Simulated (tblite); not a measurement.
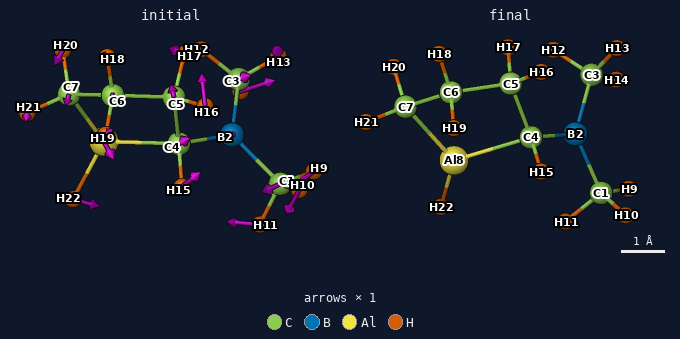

The structure of C₆H₁₄AlB before (left) and after (right) a relaxation, at one scale. The purple arrows give the displacements, at their true length.

The picture is a ball-and-stick view, seen at a tilt.

All numbers below come from GFN2-xTB geometry optimisation, gas phase (tblite 0.8.0). 

Summarise the run.

Answer. Over 121 geometry steps the energy falls by 0.754 eV. The largest move after the best rigid fit is that of H14, 0.99 Å. By element the largest moves are H 0.99 Å, Al 0.63 Å, C 0.61 Å, B 0.11 Å. Among the contacts that change: B2–C4 1.601 → 1.540 Å, Al8–H22 1.593 → 1.543 Å, C4–Al8 1.973 → 2.022 Å, C3–H12 1.121 → 1.090 Å. Bond angles that change, for instance: C7–Al8–H22 120.0° → 134.1°, Al8–C7–H21 111.2° → 120.3°, B2–C4–C5 113.6° → 122.0°. Among other motions, torsion angles change about B2–C3 by about 50°, B2–C4 by about 40°. The run took 1.9 s on 1 thread of Arm Neoverse N1, on a shared host.
